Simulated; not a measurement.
# States layer by layer in Sr/Pd(110)

The density of states of Sr/Pd(110), projected onto the atoms of each layer (PBEsol, 4 × 6 k-points in the plane). Symbols along the top name the layers, the dashed line is the Fermi level. The brightest or darkest 1 % of values share one colour.

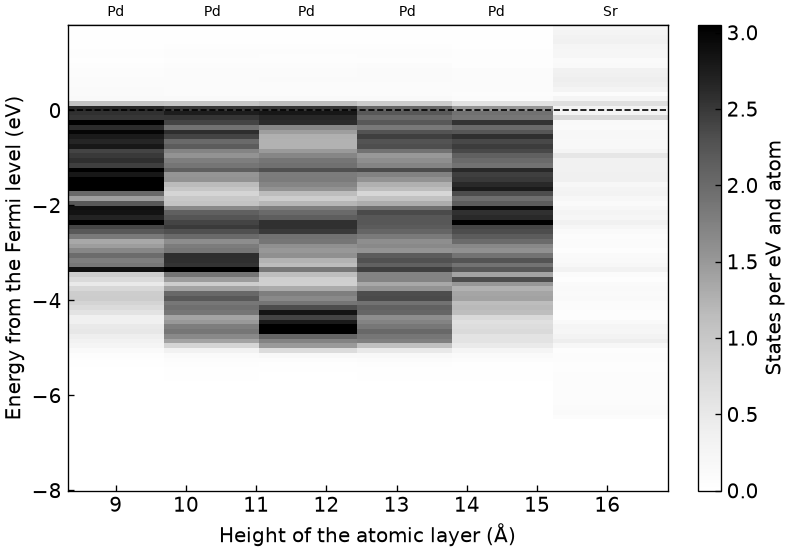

Within 1 eV of the Fermi level the Pd layer at 9.0 Å has the most states, 1.58 per eV and atom, and the Sr layer at 16.0 Å (one atom a cell, where full layers have four) the fewest, 0.32. There is one Sr atom to 42.8 Å² of surface. Sr sits on the upper face alone. The lower face is bare. Only some of the empty bands were computed, so the map stops below the last of them and may lack states near its top.

Run time: 21 min on 4 threads of Arm Neoverse V1, shared host (relaxation of atoms and DOS, PBEsol, SrPd20, 21 atoms, k-mesh 4×6×1, cutoff 420 eV).
